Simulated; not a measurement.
NO$_{2}$Si (SMILES O=[Si]1[N]O1) (doublet)

Input file:

```
crystal:
  periodic: [false, false, false]
  atoms:
    - {symbol: "N", position_ang: [0.013887, 1.646606, 1.149451]}
    - {symbol: O, position_ang: [0.319917, 0.208639, 1.236603]}
    - {symbol: O, position_ang: [-0.470178, 0.263334, -1.695150]}
    - {symbol: Si, position_ang: [-0.177255, 0.697213, -0.272135]}
basis:
  gaussian: {orbitals: def2-TZVPD}
magnetization: {spin_polarized: true, initial_magnetization: 1}
hamiltonian: {xc: pbe0}
output: {forces: true, orbitals: {seedname: orbitals}}
```

Launched as:

```sh
dft run input.yaml --threads 1 --pin off --max-ram 2610MiB --events-out events.jsonl --progress --plain --runs-dir runs
```

Geometry: PBE0-D3(BJ)/def2-SVP.

Level of theory: isolated molecule in a Gaussian basis; Kohn-Sham density functional theory, functional PBE0.

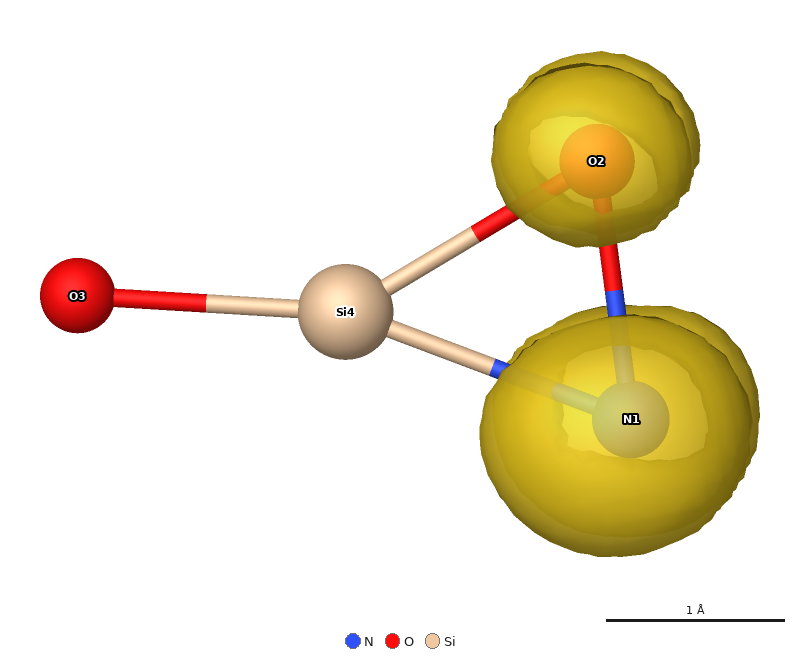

Figure 1. Isosurface of the spin density (α minus β) at +0.06 e/Å³ (yellow), seen across its widest extent.

**Which atoms carry the spin?**

The unpaired spin (1 electron) lies mostly on N1 (about 0.7) and O2 (about 0.3), in electrons by Hirshfeld's partition.

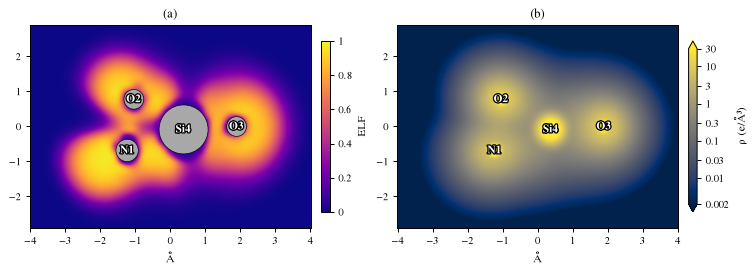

Figure 2. (a) ELF; (b) electron density on the molecular plane. Grey discs cover the atomic cores in the ELF map.

**What do the fields say about this system?**

The plane passes through N, O and Si nuclei. N–O (1.47 Å): ρ is about 1.8 e/Å³ halfway; the ELF peaks at about 0.80 between the atoms: a shared electron pair. Si–O (1.52 Å): ρ is about 1.5 e/Å³ halfway; the ELF peaks at about 0.80 between the atoms: a short, strongly polar bond. Si–N (1.72 Å): ρ at the midpoint is about 1.1 e/Å³; the ELF peaks at about 0.85 between the atoms; a shared but strongly polarised pair. Si–O (1.66 Å): ρ is about 1.2 e/Å³ halfway; the ELF peaks at about 0.85 between the atoms: a polar covalent bond. The ELF also peaks beside N1, O3 and O2, away from the bonds: non-bonding electrons, paired or unpaired.

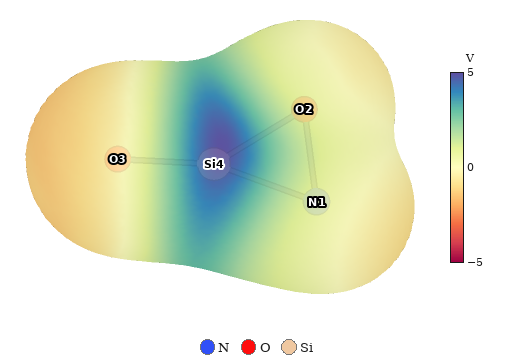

Figure 3. The molecular electrostatic potential painted on the density surface at 0.004 e/bohr³, seen across its widest extent; red is negative and blue positive.

**Which sites attract a positive test charge, and which a negative one?**

A positive charge is drawn to the negative regions and a negative charge to the positive ones. The most negative region (about −1.5 V) lies over O3, the most positive (about +4.9 V) over Si4. O3 is a likely acceptor of a hydrogen bond.

**How polar is the molecule by this calculation?**

Its dipole moment is 0.76 D.

Time and hardware: the run behind this (4 atoms in its input) took 16 s of wall time on one thread of AMD EPYC (Zen 3). The host was shared, and the program was a development build.
